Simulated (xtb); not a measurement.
Geometry relaxation of C2H7BSn (part 2 of 3)

Continued. System: C2H7BSn. Method: GFN2-xTB (xtb 6.7.1 later snapshot). The geometry comes from this level: GFN2-xTB.

Geometry of the input (Å):
```
B  -1.4077  1.5077  -0.7866
Sn 0.3846  1.3931  0.7079
C  0.9578  -1.1623  1.0376
C  0.1324  -1.2523  -0.0181
H  -2.0623  0.6080  -1.1461
H  -1.7392  2.5640  -1.1650
H  1.5149  1.4778  -0.6592
H  0.6063  -1.3395  2.0402
H  2.0248  -1.1036  0.9104
H  0.5024  -1.2281  -1.0259
H  -0.9141  -1.4650  0.1048
```

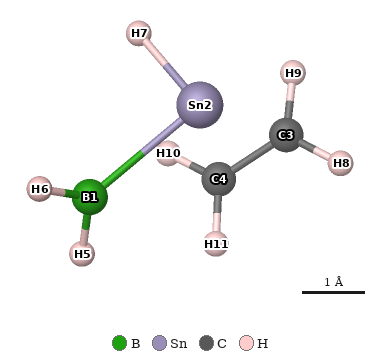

**Figure 1.** The starting structure (ball-and-stick view, seen at a tilt; atoms are numbered from 1 in the order of the input). Sticks mark near contacts.

What the program printed, continued
```
 iter      E             dE          RMSdq      gap      omega  full diag
   1    -11.2560843 -0.112561E+02  0.909E-02    2.32       0.0  T
   2    -11.2560844 -0.734523E-07  0.563E-02    2.32       1.0  T
   3    -11.2560841  0.327896E-06  0.123E-02    2.32       2.4  T
   4    -11.2560844 -0.353080E-06  0.492E-03    2.32       6.1  T
   5    -11.2560844 -0.199288E-07  0.350E-03    2.32       8.6  T
   6    -11.2560845 -0.135185E-07  0.734E-04    2.32      41.1  T
   7    -11.2560845 -0.327796E-09  0.554E-04    2.32      54.5  T
     SCC iter.                  ...        0 min,  0.001 sec
     gradient                   ...        0 min,  0.001 sec
 * total energy  :   -11.1092525 Eh     change       -0.3532897E-05 Eh
   gradient norm :     0.0004083 Eh/α   predicted    -0.2832960E-05 ( -19.81%)
   displ. norm   :     0.0133041 α      lambda       -0.1754035E-05
   maximum displ.:     0.0068424 α      in ANC's #5, #4, #8, ...

........................................................................
.............................. CYCLE    5 ..............................
........................................................................

 iter      E             dE          RMSdq      gap      omega  full diag
   1    -11.2559578 -0.112560E+02  0.559E-02    2.32       0.0  T
   2    -11.2559578 -0.233828E-07  0.370E-02    2.32       1.0  T
   3    -11.2559563  0.147246E-05  0.261E-02    2.32       1.2  T
   4    -11.2559580 -0.165324E-05  0.325E-03    2.32       9.3  T
   5    -11.2559580 -0.304286E-07  0.174E-03    2.32      17.3  T
   6    -11.2559580 -0.186319E-08  0.936E-04    2.32      32.2  T
   7    -11.2559580 -0.389871E-09  0.446E-04    2.32      67.5  T
     SCC iter.                  ...        0 min,  0.001 sec
     gradient                   ...        0 min,  0.001 sec
 * total energy  :   -11.1092526 Eh     change       -0.7210174E-07 Eh
   gradient norm :     0.0003704 Eh/α   predicted    -0.8765990E-06 (1115.78%)
   displ. norm   :     0.0090620 α      lambda       -0.1254811E-05
   maximum displ.:     0.0059074 α      in ANC's #1, #10, #3, ...

........................................................................
.............................. CYCLE    6 ..............................
........................................................................

 iter      E             dE          RMSdq      gap      omega  full diag
   1    -11.2559830 -0.112560E+02  0.386E-02    2.32       0.0  T
   2    -11.2559830 -0.141638E-07  0.245E-02    2.32       1.2  T
   3    -11.2559826  0.466043E-06  0.142E-02    2.33       2.1  T
   4    -11.2559831 -0.504018E-06  0.214E-03    2.32      14.1  T
   5    -11.2559831 -0.594289E-08  0.114E-03    2.32      26.4  T
   6    -11.2559831 -0.134862E-08  0.436E-04    2.32      69.2  T
   7    -11.2559831 -0.119611E-09  0.234E-04    2.32     129.1  T
     SCC iter.                  ...        0 min,  0.001 sec
     gradient                   ...        0 min,  0.001 sec
 * total energy  :   -11.1092536 Eh     change       -0.9544484E-06 Eh
   gradient norm :     0.0001406 Eh/α   predicted    -0.6265954E-06 ( -34.35%)
   displ. norm   :     0.0099895 α      lambda       -0.4904589E-06
   maximum displ.:     0.0074324 α      in ANC's #1, #3, #2, ...

........................................................................
.............................. CYCLE    7 ..............................
........................................................................

 iter      E             dE          RMSdq      gap      omega  full diag
   1    -11.2560336 -0.112560E+02  0.282E-02    2.32       0.0  T
   2    -11.2560336 -0.105981E-08  0.184E-02    2.32       1.6  T
   3    -11.2560333  0.351733E-06  0.119E-02    2.32       2.5  T
   4    -11.2560337 -0.380332E-06  0.172E-03    2.32      17.6  T
   5    -11.2560337 -0.113548E-08  0.102E-03    2.32      29.5  T
   6    -11.2560337  0.243778E-09  0.504E-04    2.32      59.8  T
   7    -11.2560337 -0.730097E-09  0.232E-04    2.32     130.2  T
     SCC iter.                  ...        0 min,  0.001 sec
     gradient                   ...        0 min,  0.001 sec
 * total energy  :   -11.1092538 Eh     change       -0.2391145E-06 Eh
   gradient norm :     0.0002247 Eh/α   predicted    -0.2454190E-06 (   2.64%)
   displ. norm   :     0.0079647 α      lambda       -0.3283986E-06
   maximum displ.:     0.0053796 α      in ANC's #1, #2, #3, ...

........................................................................
.............................. CYCLE    8 ..............................
........................................................................

 iter      E             dE          RMSdq      gap      omega  full diag
   1    -11.2560113 -0.112560E+02  0.238E-02    2.32       0.0  T
   2    -11.2560113 -0.172928E-08  0.147E-02    2.32       2.0  T
   3    -11.2560112  0.114261E-06  0.752E-03    2.32       4.0  T
   4    -11.2560114 -0.122024E-06  0.764E-04    2.32      39.5  T
   5    -11.2560114  0.262096E-09  0.913E-04    2.32      33.0  T
     SCC iter.                  ...        0 min,  0.001 sec
     gradient                   ...        0 min,  0.001 sec
 * total energy  :   -11.1092542 Eh     change       -0.3876775E-06 Eh
   gradient norm :     0.0001109 Eh/α   predicted    -0.1641452E-06 ( -57.66%)
   displ. norm   :     0.0199951 α      lambda       -0.5055258E-06
   maximum displ.:     0.0129710 α      in ANC's #1, #2, #3, ...

........................................................................
.............................. CYCLE    9 ..............................
........................................................................

 iter      E             dE          RMSdq      gap      omega  full diag
   1    -11.2559588 -0.112560E+02  0.563E-02    2.32       0.0  T
   2    -11.2559589 -0.238170E-07  0.349E-02    2.32       1.0  T
   3    -11.2559587  0.185621E-06  0.971E-03    2.32       3.1  T
   4    -11.2559589 -0.202764E-06  0.118E-03    2.32      25.7  T
   5    -11.2559589  0.755435E-09  0.163E-03    2.32      18.5  T
   6    -11.2559589 -0.264356E-08  0.859E-04    2.32      35.1  T
   7    -11.2559589 -0.996696E-10  0.580E-04    2.32      52.0  T
     SCC iter.                  ...        0 min,  0.001 sec
     gradient                   ...        0 min,  0.001 sec
 * total energy  :   -11.1092547 Eh     change       -0.4815562E-06 Eh
   gradient norm :     0.0001286 Eh/α   predicted    -0.2547457E-06 ( -47.10%)
   displ. norm   :     0.0206503 α      lambda       -0.3190040E-06
   maximum displ.:     0.0132707 α      in ANC's #1, #3, #2, ...

........................................................................
.............................. CYCLE   10 ..............................
........................................................................

 iter      E             dE          RMSdq      gap      omega  full diag
   1    -11.2559433 -0.112559E+02  0.556E-02    2.32       0.0  T
   2    -11.2559434 -0.161053E-07  0.345E-02    2.32       1.0  T
   3    -11.2559433  0.693415E-07  0.652E-03    2.32       4.6  T
   4    -11.2559434 -0.807081E-07  0.134E-03    2.32      22.5  T
   5    -11.2559434  0.137344E-08  0.156E-03    2.32      19.3  T
   6    -11.2559434 -0.222167E-08  0.549E-04    2.32      54.9  T
   7    -11.2559434 -0.274760E-09  0.282E-04    2.32     106.8  T
     SCC iter.                  ...        0 min,  0.001 sec
     gradient                   ...        0 min,  0.001 sec
 * total energy  :   -11.1092550 Eh     change       -0.3286852E-06 Eh
   gradient norm :     0.0001340 Eh/α   predicted    -0.1595925E-06 ( -51.45%)
   displ. norm   :     0.0213846 α      lambda       -0.2200372E-06
   maximum displ.:     0.0133082 α      in ANC's #3, #1, #2, ...

........................................................................
.............................. CYCLE   11 ..............................
........................................................................

 iter      E             dE          RMSdq      gap      omega  full diag
   1    -11.2559490 -0.112559E+02  0.551E-02    2.32       0.0  T
   2    -11.2559490 -0.165587E-07  0.344E-02    2.32       1.0  T
   3    -11.2559489  0.305816E-07  0.425E-03    2.32       7.1  T
   4    -11.2559490 -0.383374E-07  0.180E-03    2.32      16.8  T
   5    -11.2559490 -0.140284E-08  0.145E-03    2.32      20.8  T
   6    -11.2559490 -0.113029E-08  0.375E-04    2.32      80.4  T
   7    -11.2559490 -0.131587E-09  0.196E-04    2.32     153.6  T
     SCC iter.                  ...        0 min,  0.001 sec
     gradient                   ...        0 min,  0.001 sec
 * total energy  :   -11.1092552 Eh     change       -0.2030441E-06 Eh
   gradient norm :     0.0000734 Eh/α   predicted    -0.1111236E-06 ( -45.27%)
   displ. norm   :     0.0089922 α      lambda       -0.6182758E-07
   maximum displ.:     0.0064481 α      in ANC's #3, #1, #2, ...

........................................................................
.............................. CYCLE   12 ..............................
........................................................................

 iter      E             dE          RMSdq      gap      omega  full diag
   1    -11.2559631 -0.112560E+02  0.202E-02    2.32       0.0  T
   2    -11.2559631 -0.182217E-08  0.125E-02    2.32       2.4  T
   3    -11.2559631  0.142538E-07  0.264E-03    2.32      11.4  T
   4    -11.2559631 -0.159815E-07  0.265E-04    2.32     113.7  T
   5    -11.2559631  0.507345E-10  0.352E-04    2.32      85.6  T
     SCC iter.                  ...        0 min,  0.001 sec
     gradient                   ...        0 min,  0.001 sec
 * total energy  :   -11.1092552 Eh     change       -0.3710038E-07 Eh
   gradient norm :     0.0000348 Eh/α   predicted    -0.2878081E-07 ( -22.42%)
   displ. norm   :     0.0020192 α      lambda       -0.1676838E-07
   maximum displ.:     0.0015473 α      in ANC's #3, #2, #5, ...

   *** GEOMETRY OPTIMIZATION CONVERGED AFTER 12 ITERATIONS ***

------------------------------------------------------------------------
 total energy gain   :        -0.0000048 Eh       -0.0030 kcal/mol
 total RMSD          :         0.0361781 a0        0.0191 Å
 total power (kW/mol):        -0.0010415 (step)   -0.3959 (real)
------------------------------------------------------------------------

 ANCopt (total)                0 d,  0 h,  0 min,  0.032 sec
 optimizer setup                ...        0 min,  0.000 sec (  0.121%)
 model hessian                  ...        0 min,  0.000 sec (  1.489%)
 ANC generation                 ...        0 min,  0.000 sec (  0.466%)
 coordinate transformation      ...        0 min,  0.000 sec (  0.183%)
 single point calculation       ...        0 min,  0.028 sec ( 88.842%)
 optimization log               ...        0 min,  0.001 sec (  1.713%)
 hessian update                 ...        0 min,  0.000 sec (  0.176%)
 rational function              ...        0 min,  0.001 sec (  1.775%)

================
 final structure:
================
11
 xtb: 6.7.1
B           -1.41096037194516        1.50506022132811       -0.77855819280546
Sn           0.38901083680054        1.39341441471407        0.70623523928034
C            0.95427161755706       -1.16046207255902        1.03862692604440
C            0.13964728786418       -1.24896924627808       -0.02595565164490
H           -2.08576636224900        0.60933226338133       -1.10776287504842
H           -1.72513200914431        2.55716819333406       -1.18176555518055
H            1.51194121103755        1.47223817664812       -0.66661974315418
H            0.59211167797937       -1.33898058289716        2.03731499413208
H            2.02262456507456       -1.10415478768767        0.92273025343914
H            0.52034158228059       -1.22399365889745       -1.02981807871973
H           -0.90808003525169       -1.46066292109095        0.08558268365511

 Bond Distances (Angstroems)
 ---------------------------
B1-Sn2=2.3360        B1-H5=1.1688         B1-H6=1.1697         Sn2-B1=2.3360        Sn2-C3=2.6367        Sn2-C4=2.7533
Sn2-H7=1.7754        C3-Sn2=2.6367        C3-C4=1.3434         C3-H8=1.0772         C3-H9=1.0761         C4-Sn2=2.7533
C4-C3=1.3434         C4-H10=1.0739        C4-H11=1.0747        H5-B1=1.1688         H6-B1=1.1697         H7-Sn2=1.7754
H8-C3=1.0772         H9-C3=1.0761         H10-C4=1.0739        H11-C4=1.0747
 B  H  Rav=1.1692 sigma=0.0005  Rmin=1.1688  Rmax=1.1697     2
 C  H  Rav=1.0755 sigma=0.0013  Rmin=1.0739  Rmax=1.0772     4
 C  C  Rav=1.3434 sigma=0.0000  Rmin=1.3434  Rmax=1.3434     1
 Sn H  Rav=1.7754 sigma=0.0000  Rmin=1.7754  Rmax=1.7754     1
 Sn B  Rav=2.3360 sigma=0.0000  Rmin=2.3360  Rmax=2.3360     1
 Sn C  Rav=2.6950 sigma=0.0583  Rmin=2.6367  Rmax=2.7533     2

 selected bond angles (degree)
 --------------------
H5-B1-Sn2=125.96               H6-B1-Sn2=117.97               H6-B1-H5=115.92                C3-Sn2-B1=106.95
C4-Sn2-B1= 78.88               C4-Sn2-C3= 28.76               H7-Sn2-B1= 89.64               H7-Sn2-C3= 90.28
H7-Sn2-C4= 83.93               C4-C3-Sn2= 80.44               H8-C3-Sn2=101.85               H8-C3-C4=121.32
H9-C3-Sn2= 98.54               H9-C3-C4=121.34                H9-C3-H8=116.25                C3-C4-Sn2= 70.80
H10-C4-Sn2=101.20              H10-C4-C3=121.62               H11-C4-Sn2=104.46              H11-C4-C3=121.46
H11-C4-H10=116.56

 selected dihedral angles (degree)
 ---------------------------------
C3-Sn2-B1-H5= 13.04           C3-Sn2-B1-H6=188.52           C4-Sn2-B1-H5= 19.33           C4-Sn2-B1-H6=194.82
H7-Sn2-B1-H5=103.22           H7-Sn2-B1-H6=278.71           C4-C3-Sn2-B1= 12.93           C4-C3-Sn2-H7=283.22
H8-C3-Sn2-B1=252.71           H8-C3-Sn2-C4=239.78           H8-C3-Sn2-H7=163.00           H9-C3-Sn2-B1=133.46
H9-C3-Sn2-C4=120.53           H9-C3-Sn2-H7= 43.75           Sn2-C4-C3-H8= 98.12           Sn2-C4-C3-H9=265.76
H10-C4-C3-Sn2= 91.55          H10-C4-C3-H8=189.67           H10-C4-C3-H9=357.31           H11-C4-C3-Sn2=264.44
H11-C4-C3-H8=  2.56           H11-C4-C3-H9=170.20

 CMA Distance (Angstroems)
 ---------------------------
R(CMA):  1.2719
           -------------------------------------------------
          |                Final Singlepoint                |
           -------------------------------------------------
```

Time and hardware: the xtb run behind this (11 atoms in its input) took 0.06 s of wall time on one thread of Arm Neoverse V2. The command was `xtb geom.xyz --gfn 2 -o vtight | tee run.log`. The host was shared with other jobs.
